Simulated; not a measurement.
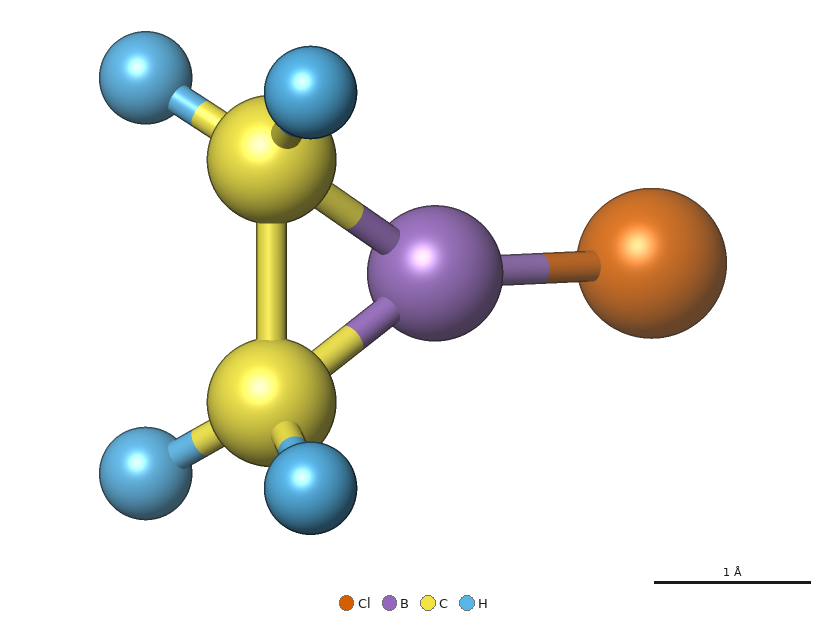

The structure as it stands in the input.

Input file:

```yaml
crystal:
  periodic: [false, false, false]
  atoms:
    - {symbol: Cl, position_ang: [-2.492963, 0.742748, -0.419685]}
    - {symbol: B, position_ang: [-0.868601, 0.256381, -0.151999]}
    - {symbol: C, position_ang: [0.564674, 0.635234, 0.151611]}
    - {symbol: C, position_ang: [0.151335, -0.856990, -0.051372]}
    - {symbol: H, position_ang: [1.189731, 1.082855, -0.616086]}
    - {symbol: H, position_ang: [0.853673, 0.935026, 1.155114]}
    - {symbol: H, position_ang: [0.515255, -1.352287, -0.947284]}
    - {symbol: H, position_ang: [0.179096, -1.500065, 0.823901]}
basis:
  gaussian: {orbitals: def2-SVP}
hamiltonian: {xc: {name: PBE}}
md: {timestep: 1 fs, n_steps: 30, ensemble: nvt_langevin, temperature: 700, initial_velocities: maxwell_boltzmann, friction: 0.01, seed: 211}
```

It was started with:

```sh
dft run in.yaml --threads 2 --pin off --events-out ev --progress --plain --max-ram 4352MiB
```

Result (its end):

```
mean field -15322.45243658 eV, -563.0897411129 hartree, gradient 2.7e-5 eV, S^2 0.000000; 1 other end points of the search recorded, 0 dependent functions left out
the calculation of the forces begins
reference -15322.45246619 eV, -563.0897422012 hartree; 19, 19 occupied and 61, 61 virtual orbitals, 897 factors
md step    30: t =    30.00 fs  T =   315.8 K  F+E_penalty+E_count = -15322.45243658 eV  E_kin = 0.326531 eV  (28 SCF iters)
Total energy: -15322.45246619 eV, -563.0897422012 hartree
Atom 0 at    -2.491523     0.804933    -0.254408 Å, force    -0.582186     0.229923     0.181163 eV/Å
Atom 1 at    -0.847698     0.341514    -0.099140 Å, force     0.324190    -0.108681    -1.430478 eV/Å
Atom 2 at     0.613773     0.744410     0.048499 Å, force    -1.850839    -2.111334     0.153257 eV/Å
Atom 3 at     0.135964    -0.813132    -0.224446 Å, force     0.469501     1.381140     0.264100 eV/Å
Atom 4 at     1.302182     1.147660    -0.643245 Å, force     0.903255     0.918753    -1.045504 eV/Å
Atom 5 at     0.775782     0.923531     1.087912 Å, force     0.814285     0.348111     1.352217 eV/Å
Atom 6 at     0.533060    -1.268346    -1.141662 Å, force    -0.258747     0.072697    -0.261774 eV/Å
Atom 7 at     0.247723    -1.462223     0.626653 Å, force     0.180540    -0.730610     0.787019 eV/Å
Dipole moment:     0.147175    -0.041785     0.048602 e Å
```

The calculation finished and met its thresholds.

The calculation behind this (8 atoms in its input) took 36 s (wall time) on 2 threads of Arm Neoverse V1. The host was shared, so the time is rough. The program was a development build.
